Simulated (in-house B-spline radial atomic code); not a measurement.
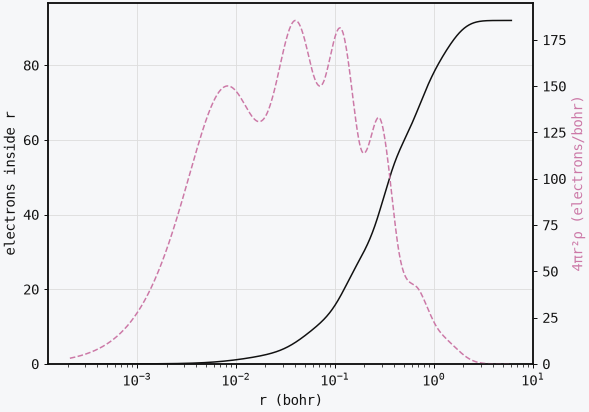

The americium ion Am³⁺; electrons: [Rn] 5f6 (open shells shared over both j by 2j + 1). Level of theory: Dirac-Hartree-Fock, average of configuration, Fermi nucleus, basis-set limit. Computed with an in-house B-spline radial code.

```
Z = 95
electrons = 92.0
configuration = [Rn] 5f6
hamiltonian = dirac
method = hf
spin_polarised = False
nucleus = fermi
rms_radius = 5.9048
mass_number = 243
atomic_mass = 243.061379889
speed_of_light = 137.035999084
```

The plot shows the number of electrons inside radius r (solid) and the radial density 4πr²ρ (dashed).

Question: What does the plot show?

Answer: The count levels off at 92 electrons. Half of them lie within 0.324 bohr, 90 % within 1.26 bohr and 99 % within 2.39 bohr. The radial density has minima at 0.017, 0.071 and 0.20 bohr, where the count stands at 2.1, 10.9 and 30.0; these part the shells that the density resolves.

A run of the calculation behind this needed 2.3 s of wall time on one thread (processor not recorded).
